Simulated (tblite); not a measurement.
## Geometry relaxation of C4H14NPSi (part 2 of 2)

C4H14NPSi, SMILES CC(C)N(C)[SiH2]P; GFN2-xTB geometry optimisation, gas phase (tblite 0.8.0). It belongs to a series of runs on one base structure; here: H on N replaced by iPr.

Trajectory as extended XYZ, continued:
```
21
Properties=species:S:1:pos:R:3:forces:R:3 step=115 energy=-623.10486
C    -1.4680   -0.5334   -1.4087   -0.0130  -0.0220   0.0060
C    -1.1908   -0.4562    0.0838    0.0260   0.0000   0.0230
C    -1.9996    0.6944    0.6938    0.0150   0.0240   0.0150
N     0.2247   -0.3207    0.3784    0.0210  -0.0190   0.0140
C     0.5212   -0.4181    1.7918    0.0150   0.0170  -0.0100
Si    1.4382    0.0293   -0.7804   -0.0300   0.0260   0.0390
P     3.3546    0.1759    0.3772   -0.0110   0.0030  -0.0510
H    -2.5126   -0.7871   -1.5693   -0.0320   0.0080  -0.0070
H    -0.8559   -1.2949   -1.8796    0.0150   0.0100   0.0060
H    -1.2692    0.4247   -1.8777    0.0360  -0.0220  -0.0460
H    -1.5271   -1.3976    0.5479   -0.0290  -0.0140  -0.0120
H    -3.0421    0.6163    0.3931    0.0300   0.0010   0.0240
H    -1.9516    0.6769    1.7807   -0.0230   0.0100  -0.0640
H    -1.6030    1.6442    0.3409   -0.0120  -0.0040   0.0040
H     1.5738   -0.6655    1.9338   -0.0100  -0.0110   0.0160
H    -0.0849   -1.2040    2.2480    0.0150  -0.0400   0.0000
H     0.3225    0.5204    2.3174   -0.0140   0.0140   0.0160
H     1.1761    1.2751   -1.5203   -0.0120   0.0650   0.0020
H     1.6441   -1.0282   -1.7858    0.0010  -0.0330   0.0360
H     4.0945    0.5901   -0.7090    0.0030   0.0060  -0.0230
H     3.1462    1.4753    0.7981    0.0060  -0.0210   0.0130
21
Properties=species:S:1:pos:R:3:forces:R:3 step=134 energy=-623.13218
C    -1.4931   -0.7100   -1.3693    0.0170  -0.0360   0.0250
C    -1.2017   -0.4569    0.1036    0.0040   0.0080   0.0230
C    -1.8882    0.8325    0.5638    0.0000   0.0040  -0.0100
N     0.2239   -0.4285    0.3762   -0.0030  -0.0270  -0.0050
C     0.5693   -0.5742    1.7747   -0.0130   0.0070  -0.0140
Si    1.3673    0.1592   -0.7594    0.0110   0.0070   0.0090
P     3.3402    0.2187    0.3000   -0.0110  -0.0210   0.0020
H    -2.5534   -0.9134   -1.5013    0.0040   0.0350  -0.0060
H    -0.9315   -1.5676   -1.7238    0.0140  -0.0350   0.0090
H    -1.2218    0.1509   -1.9716   -0.0060   0.0160   0.0000
H    -1.6211   -1.2958    0.6803    0.0040   0.0030  -0.0090
H    -2.9462    0.8055    0.3154    0.0000  -0.0030   0.0040
H    -1.7910    0.9557    1.6393    0.0100   0.0260  -0.0010
H    -1.4329    1.6870    0.0682   -0.0070  -0.0120   0.0090
H     1.5828   -0.9682    1.8601    0.0230   0.0050  -0.0040
H    -0.1126   -1.2772    2.2567    0.0050  -0.0180  -0.0250
H     0.5299    0.3743    2.3202   -0.0430   0.0110   0.0220
H     1.0387    1.4881   -1.3104   -0.0100   0.0230  -0.0030
H     1.5405   -0.7758   -1.8800   -0.0070   0.0020  -0.0260
H     3.9477    0.9926   -0.6664    0.0020  -0.0140   0.0010
H     3.0444    1.3200    1.0781    0.0070   0.0190  -0.0020
21
Properties=species:S:1:pos:R:3:forces:R:3 step=153 energy=-623.15299
C    -1.4852   -0.7532   -1.3466   -0.0160  -0.0120   0.0190
C    -1.2051   -0.4457    0.1171   -0.0100   0.0080   0.0020
C    -1.8817    0.8654    0.5280    0.0020   0.0110  -0.0050
N     0.2209   -0.4227    0.3869    0.0100   0.0020   0.0250
C     0.5503   -0.5984    1.7835   -0.0220  -0.0110   0.0270
Si    1.3439    0.2257   -0.7372    0.0450   0.0010   0.0100
P     3.3456    0.1596    0.2712   -0.0280   0.0070   0.0150
H    -2.5568   -0.8509   -1.5011   -0.0080  -0.0070  -0.0130
H    -1.0045   -1.6835   -1.6324    0.0160  -0.0030  -0.0080
H    -1.1092    0.0406   -1.9833   -0.0350   0.0170  -0.0140
H    -1.6380   -1.2563    0.7218    0.0250  -0.0110   0.0060
H    -2.9455    0.8297    0.3088    0.0010  -0.0130  -0.0230
H    -1.7630    1.0412    1.5936    0.0140   0.0160   0.0160
H    -1.4369    1.6957   -0.0139   -0.0050   0.0040  -0.0210
H     1.6238   -0.7498    1.8938    0.0230   0.0150  -0.0210
H     0.0429   -1.4805    2.1817   -0.0250  -0.0270  -0.0300
H     0.2607    0.2651    2.3918    0.0070  -0.0020   0.0130
H     1.0103    1.5902   -1.1974    0.0300   0.0220   0.0220
H     1.4696   -0.6173   -1.9364   -0.0050  -0.0150   0.0290
H     3.9915    0.8707   -0.7171   -0.0200  -0.0010  -0.0280
H     3.1574    1.2916    1.0413    0.0020  -0.0020  -0.0190
21
Properties=species:S:1:pos:R:3:forces:R:3 step=172 energy=-623.16441
C    -1.4986   -0.7966   -1.3193    0.0050   0.0330   0.0020
C    -1.2111   -0.4238    0.1290    0.0020   0.0140   0.0160
C    -1.8702    0.9150    0.4733    0.0040   0.0110  -0.0250
N     0.2149   -0.4077    0.4029    0.0150   0.0190   0.0240
C     0.5364   -0.6578    1.7893    0.0220   0.0140   0.0310
Si    1.3411    0.2765   -0.6947   -0.0100   0.0010  -0.0230
P     3.3587    0.1466    0.2692    0.0040  -0.0080   0.0010
H    -2.5684   -0.9375   -1.4550    0.0110  -0.0250  -0.0060
H    -0.9832   -1.7160   -1.5845   -0.0230   0.0320   0.0220
H    -1.1661   -0.0067   -1.9860   -0.0020  -0.0090  -0.0130
H    -1.6527   -1.1969    0.7732    0.0140  -0.0250   0.0030
H    -2.9382    0.8663    0.2790   -0.0160   0.0050   0.0080
H    -1.7233    1.1648    1.5214    0.0070  -0.0190  -0.0110
H    -1.4391    1.7065   -0.1340    0.0020  -0.0080  -0.0160
H     1.6192   -0.6641    1.9201   -0.0180  -0.0180  -0.0090
H     0.1483   -1.6345    2.0965   -0.0030   0.0370  -0.0160
H     0.1186    0.1077    2.4531   -0.0060  -0.0420   0.0000
H     1.0734    1.6796   -1.0782   -0.0430  -0.0090   0.0020
H     1.4129   -0.5176   -1.9304    0.0190   0.0090   0.0140
H     3.9858    0.8002   -0.7705    0.0070  -0.0090   0.0070
H     3.2327    1.3130    0.9998    0.0090  -0.0050  -0.0100
21
Properties=species:S:1:pos:R:3:forces:R:3 step=191 energy=-623.16838
C    -1.4930   -0.8041   -1.3078    0.0030  -0.0010   0.0060
C    -1.2129   -0.4050    0.1353   -0.0010  -0.0010   0.0020
C    -1.8724    0.9399    0.4488    0.0010  -0.0050  -0.0020
N     0.2114   -0.3807    0.4190   -0.0030   0.0030   0.0010
C     0.5311   -0.6867    1.7942   -0.0040  -0.0040  -0.0060
Si    1.3355    0.3021   -0.6793   -0.0020   0.0010   0.0010
P     3.3557    0.1412    0.2747    0.0020   0.0070  -0.0010
H    -2.5585   -0.9751   -1.4418    0.0050   0.0010  -0.0010
H    -0.9575   -1.7157   -1.5560   -0.0050   0.0020   0.0030
H    -1.1780   -0.0198   -1.9895    0.0000  -0.0040   0.0010
H    -1.6548   -1.1692    0.7898    0.0030   0.0000  -0.0010
H    -2.9479    0.8743    0.3063   -0.0040   0.0060  -0.0010
H    -1.6782    1.2331    1.4773    0.0000   0.0010   0.0020
H    -1.4755    1.7063   -0.2116   -0.0050   0.0010   0.0020
H     1.6113   -0.6595    1.9367   -0.0020  -0.0020  -0.0060
H     0.1761   -1.6902    2.0476    0.0010  -0.0040   0.0040
H     0.0741    0.0252    2.4897    0.0010   0.0010  -0.0050
H     1.0358    1.7020   -1.0477    0.0060   0.0000  -0.0010
H     1.4170   -0.4772   -1.9243    0.0040   0.0010   0.0030
H     3.9970    0.7481   -0.7841    0.0020  -0.0020   0.0010
H     3.2747    1.3280    0.9771   -0.0020  -0.0020  -0.0030
```

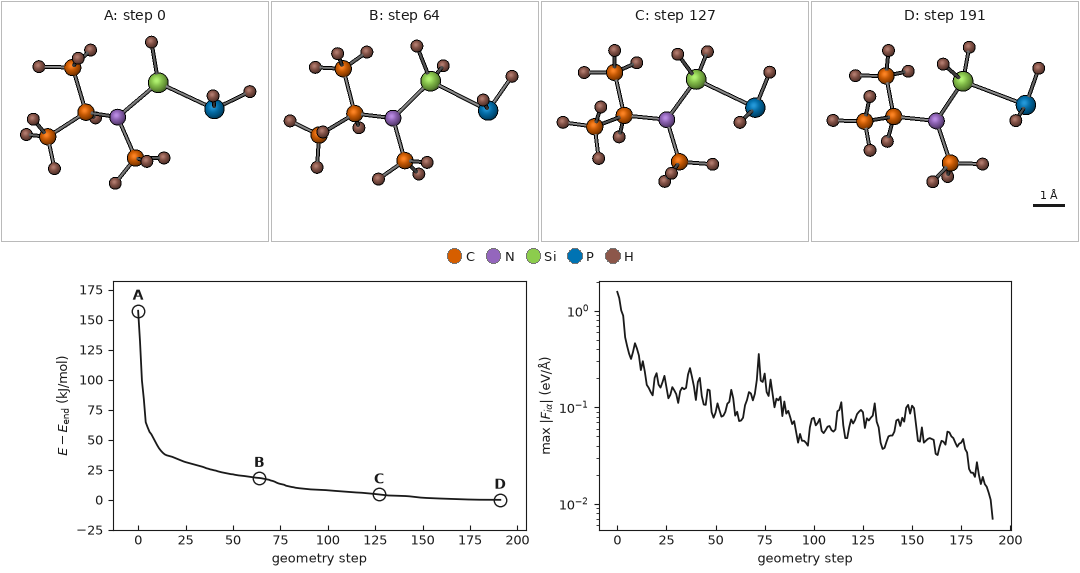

Fig. 1: Frames of the relaxation (ball-and-stick view, seen at a tilt) above the curves, on which the letters mark them (steps are counted from 0).

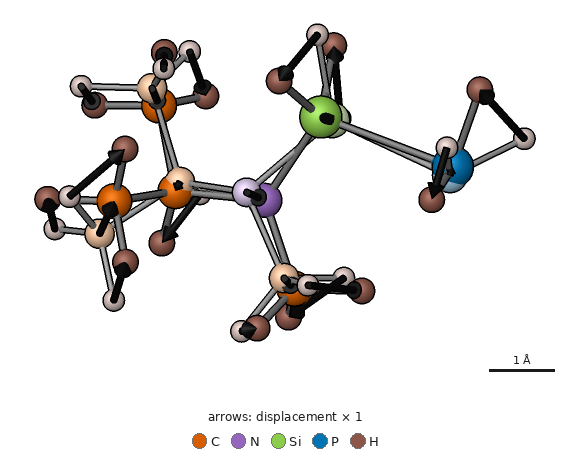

Fig. 2: Start (faint) and end (solid) with the displacements as black arrows, at true length (ball-and-stick view, seen at a tilt). The two geometries are laid on each other by the best rigid fit. The atom that moves furthest after the best rigid fit is H15 (1.67 Å). By element the largest moves are H 1.67 Å, C 0.96 Å, N 0.71 Å, Si 0.53 Å, P 0.14 Å. Among the contacts that change: P7–H21 1.474 → 1.381 Å, N4–Si6 1.787 → 1.713 Å, P7–H20 1.452 → 1.379 Å, C3–H14 1.132 → 1.087 Å. Among the angles that change: H20–P7–H21 110.8° → 92.3°, C5–N4–Si6 106.9° → 123.3°, C2–N4–Si6 107.2° → 121.7°. Over 191 geometry steps the energy falls by 157.4 kJ/mol. Largest force component: 1.6 eV/Å at the start, 0.007 eV/Å at the end. (Atoms are counted from 1 in the order of the input.)

The run was set up as follows.

The input:
```
{"job": {"kind": "relax", "xc": "GFN2-xTB", "basis": "xTB"}, "charge": 0, "multiplicity": 1}
C     -1.391400     0.090700    -1.412600
C     -1.119300    -0.348500     0.019000
C     -2.312800     0.170400     0.816000
N      0.096700     0.323200     0.395200
C      0.564700     0.041700     1.742800
Si     1.374000    -0.230100    -0.726000
P      3.295300     0.101200     0.364500
H     -2.489800     0.219600    -1.516700
H     -0.949300    -0.668800    -2.078000
H     -0.951200     1.088800    -1.519600
H     -1.073900    -1.451600     0.030400
H     -3.178000    -0.479100     0.560400
H     -2.115900     0.245600     1.897200
H     -2.521700     1.193700     0.380600
H      1.155400     0.937400     2.052100
H      1.318000    -0.792100     1.670700
H     -0.204400    -0.181800     2.478700
H      1.407600     0.605300    -1.931100
H      1.167000    -1.646700    -0.998300
H      4.307300    -0.732100    -0.260800
H      3.612700     1.530100     0.189800
```

The first line tells a small driver script what to run in tblite; the rest is the geometry in Å.

Run as:
```bash
OMP_NUM_THREADS=1 python <driver script> task.json out
```

Results in brief:

```json
{"quantity": "outcome", "value": "converged"}
{"quantity": "total energy", "value": "−623.1684 eV"}
{"quantity": "hardware", "value": "1 CPU thread, shared host"}
{"quantity": "wall time", "value": "1.4 s"}
{"quantity": "peak memory", "value": "0.18 GiB"}
```

Hardware used: one thread of Arm Neoverse V2. The machine was shared with other jobs.
